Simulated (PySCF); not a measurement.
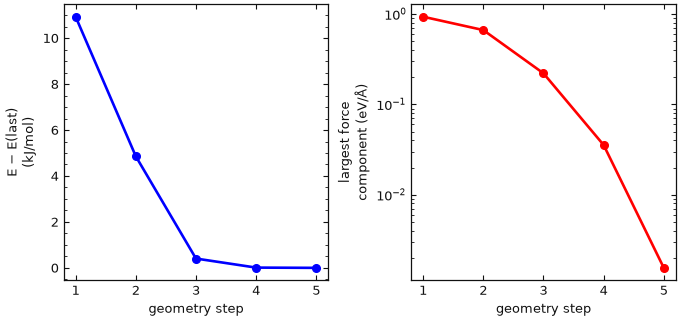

History of a geometry optimisation. The start has point group D∞h, which is kept. A held symmetry can leave a saddle point.

System: FMg$_{2}$ molecule (charge +1).
Method: RKS-based PBE0, F def2-TZVP, Mg def2-TZVP; non-relativistic Hamiltonian; density fitting (PySCF 2.14.0).

How did it end, and what did it gain?

Answer. The optimisation met its thresholds at geometry 5, counting the start as the first. The energy fell by about 11 kJ/mol from the first step to the last. The largest force component goes from about 0.93 eV/Å at the start to 1.6 × 10⁻³ eV/Å at the end.

The PySCF run behind this (3 atoms in its input) took 2.2 s (wall time) on 4 threads (processor not recorded).
